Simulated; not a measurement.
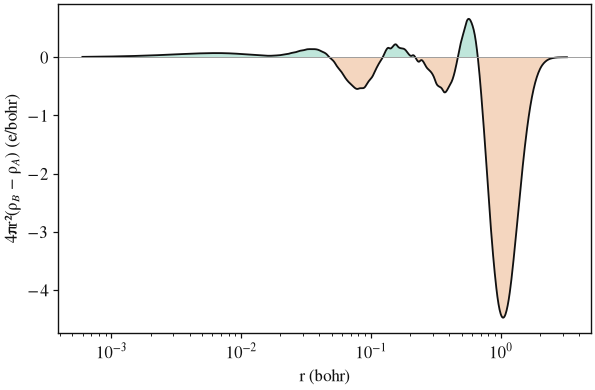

Two charge states of polonium were computed: Po¹¹⁺ in [Kr] 4d10 4f14 5s1 5p6 5d6 (high spin); Po¹⁴⁺ in [Xe] 4f14 5d2 (high spin). The calculation used the in-house radial solver at this level: scalar-relativistic Kohn-Sham, r2SCAN, spin-polarised, spherical densities, finite nucleus.

The plot shows the radial density of run B less that of run A; on the logarithmic r axis, areas aren't charges.

Which run is A and which is B? Where does the charge move?

Answer. A is Po¹¹⁺ in [Kr] 4d10 4f14 5s1 5p6 5d6 (high spin); B is Po¹⁴⁺ in [Xe] 4f14 5d2 (high spin). B holds 0.098 electrons more than A where the difference is positive (most at r = 0.57 bohr) and 3.1 electrons fewer where it is negative (most at r = 1.0 bohr), a net change of −3. The energy of B less that of A is 555.3 eV.

Of two timed runs behind this, the shorter needed 0.34 s of wall time and the longer 0.36 s, on one thread (processor not recorded).
